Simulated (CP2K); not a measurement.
**H3O+ (oxonium) at PM3**

Aim: the energy change on altering one bond length of H3O+ (oxonium) at PM3, from 2 runs. 

Program for the calculation: CP2K 2026.2.

5 further runs of the same task are left out: 1 that didn't finish, 4 set aside as unsound or not needed.

### Step 1. The structure to begin with

The species is H3O+ (4 atoms), meant as a singlet with charge +1. As SMILES, `[OH3+]`. The shape is that of a PBE0-D4/def2-TZVP optimisation.

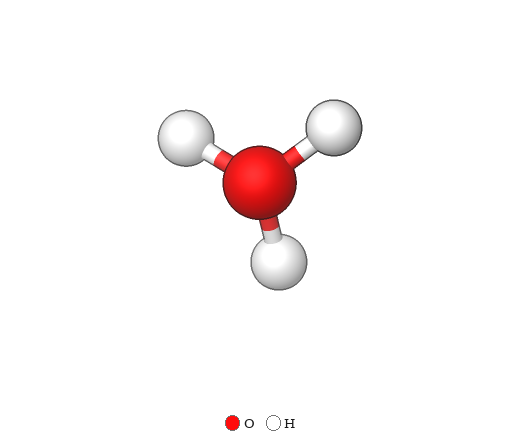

The structure, seen from a chosen angle (oxygen red, hydrogen white).

### Step 2. A single-point energy at PM3

job.inp reads:

```
&GLOBAL
    PROJECT_NAME job
    RUN_TYPE ENERGY
    PRINT_LEVEL MEDIUM
&END

&FORCE_EVAL
    METHOD Quickstep
    &DFT
        CHARGE 1
        # Quickstep
        &QS
            METHOD PM3
            EPS_DEFAULT 1.0E-10
            &SE
                &COULOMB
                    CUTOFF [angstrom] 50
                    RC_RANGE [angstrom] 0
                &END
                &EXCHANGE
                    CUTOFF [angstrom] 50
                    RC_RANGE [angstrom] 0
                &END
            &END
        &END
        &POISSON
            PERIODIC NONE
            POISSON_SOLVER ANALYTIC
        &END
        &SCF
            SCF_GUESS ATOMIC
            EPS_SCF 1.0E-07
            MAX_SCF 100
            ADDED_MOS 2
            &DIAGONALIZATION
                ALGORITHM STANDARD
            &END
            &MIXING
                METHOD DIRECT_P_MIXING
                ALPHA 0.4
            &END
        &END
        &PRINT
            &MOMENTS
                PERIODIC F
                REFERENCE COM
                MAX_MOMENT 1
            &END
            &MO ON
                ENERGIES T
                OCCUPATION_NUMBERS T
                NDIGITS 6
                &EACH
                    QS_SCF 0
                &END
                ADD_LAST NUMERIC
            &END
            &HIRSHFELD OFF
            &END
        &END
    &END
    # structure
    &SUBSYS
        &CELL
            ABC 10.6 11.4 11.6
            PERIODIC NONE
        &END
        &COORD
            O      0.181970    -0.056700    -0.052760
            H      0.219060     0.918440     0.015140
            H     -0.408890    -0.368290    -0.767380
            H      0.007860    -0.493450     0.805020
        &END
        &TOPOLOGY
            &CENTER_COORDINATES
            &END
        &END
    &END
&END
```

On the command line:

```bash
OMP_NUM_THREADS=1 cp2k.psmp -i job.inp > job.out 2>&1
```

Log, shortened:

```text
CP2K| version string:                                       CP2K version 2026.2
[...]
 GLOBAL| Method name                                                        CP2K
[...]
 GLOBAL| Run type                                                         ENERGY
[...]
                             - Atoms:                                          4
[...]
                             - Spherical basis functions:                      7
[...]
 Number of electrons:                                                          8
[...]
     1 P_Mix/Diag. 0.40E+00    0.0     0.75198968        -9.7478505271 -9.75E+00
[...]
    15 DIIS/Diag.  0.15E-07    0.0     8.1567E-09       -12.1635006603 -7.11E-15
  *** SCF run converged in    15 steps ***
  Core-core repulsion energy [eV]:                            230.98379688392430
  Core Hamiltonian energy [eV]:                              -523.39217454619268
  Two-electron integral energy [eV]:                          -77.15461569050747
  Electronic energy [eV]:                                    -561.96948239144638
  Total energy [eV]:                                         -330.98568550752208
  Atomic reference energy [eV]:                               337.92296111998292
  Heat of formation [kcal/mol]:                               159.97738875919816
[...]
 SE_DIPOLE| Moment [Debye]          1.52717027      -0.47599402      -0.44271072
 SE_DIPOLE| Derivative [a.u.]       0.00000000       0.00000000       0.00000000
 ENERGY| Total FORCE_EVAL ( QS ) energy [hartree]            -12.163500660322889
[...]
```

It took 0.26 s on 1 thread of Arm Neoverse V1, shared host.

### Step 3. The distorted shape at the same level

Edit job.inp of step 2 so:

```diff
@@ -5,3 +5,2 @@
 &END
-
 &FORCE_EVAL
@@ -10,3 +9,3 @@
         CHARGE 1
-        # Quickstep
+        MULTIPLICITY 1
         &QS
@@ -61,6 +60,5 @@
     &END
-    # structure
     &SUBSYS
         &CELL
-            ABC 10.6 11.4 11.6
+            ABC [angstrom] 10.7 11.4 11.7
             PERIODIC NONE
@@ -68,6 +66,6 @@
         &COORD
-            O      0.181970    -0.056700    -0.052760
-            H      0.219060     0.918440     0.015140
+            O      0.270577    -0.009973     0.054407
+            H      0.307667     0.965167     0.122307
             H     -0.408890    -0.368290    -0.767380
-            H      0.007860    -0.493450     0.805020
+            H      0.096467    -0.446723     0.912187
         &END
```

On the command line:

```bash
OMP_NUM_THREADS=1 cp2k.psmp -i job.inp -o job.out
```

Log, shortened:

```text
CP2K| version string:                                       CP2K version 2026.2
[...]
 GLOBAL| Method name                                                        CP2K
[...]
 GLOBAL| Run type                                                         ENERGY
[...]
                             - Atoms:                                          4
[...]
                             - Spherical basis functions:                      7
[...]
 Number of electrons:                                                          8
[...]
     1 P_Mix/Diag. 0.40E+00    0.0     0.75339681        -9.8182598345 -9.82E+00
[...]
    17 DIIS/Diag.  0.19E-07    0.0     0.00000002       -12.1478715043 -3.38E-14
  *** SCF run converged in    17 steps ***
  Core-core repulsion energy [eV]:                            223.65415344440132
  Core Hamiltonian energy [eV]:                              -523.97698368932856
  Two-electron integral energy [eV]:                          -60.47512859959472
  Electronic energy [eV]:                                    -554.21454798912600
  Total energy [eV]:                                         -330.56039454472466
  Atomic reference energy [eV]:                               337.92296111998292
  Heat of formation [kcal/mol]:                               169.78483212630471
[...]
 SE_DIPOLE| Moment [Debye]          1.77579584      -0.34930680      -0.14992711
 SE_DIPOLE| Derivative [a.u.]       0.00000000       0.00000000       0.00000000
 ENERGY| Total FORCE_EVAL ( QS ) energy [hartree]            -12.147871504340255
[...]
```

Wall time 0.26 s (1 thread of Arm Neoverse V1, shared host).

### Step 4. Summary of results

Level: PM3.

| quantity | value |
| --- | --- |
| first shape: total energy | -12.16350 Eh |
| first shape: HOMO energy | -23.40 eV |
| first shape: LUMO energy | -6.91 eV |
| first shape: HOMO–LUMO gap | 16.49 eV |
| first shape: heat of formation | 160.0 kcal/mol |
| distorted shape: total energy | -12.14787 Eh |
| distorted shape: HOMO energy | -23.09 eV |
| distorted shape: LUMO energy | -7.27 eV |
| distorted shape: HOMO–LUMO gap | 15.82 eV |
| distorted shape: heat of formation | 169.8 kcal/mol |
| energy change with the O1–H3 bond stretched from 0.978 to 1.125 Å | 0.425 eV |

In words: With the O1–H3 bond stretched from 0.978 to 1.125 Å the energy rises by 0.43 eV (9.8 kcal/mol). The first shape isn't relaxed at this level, so the change isn't measured from a minimum.
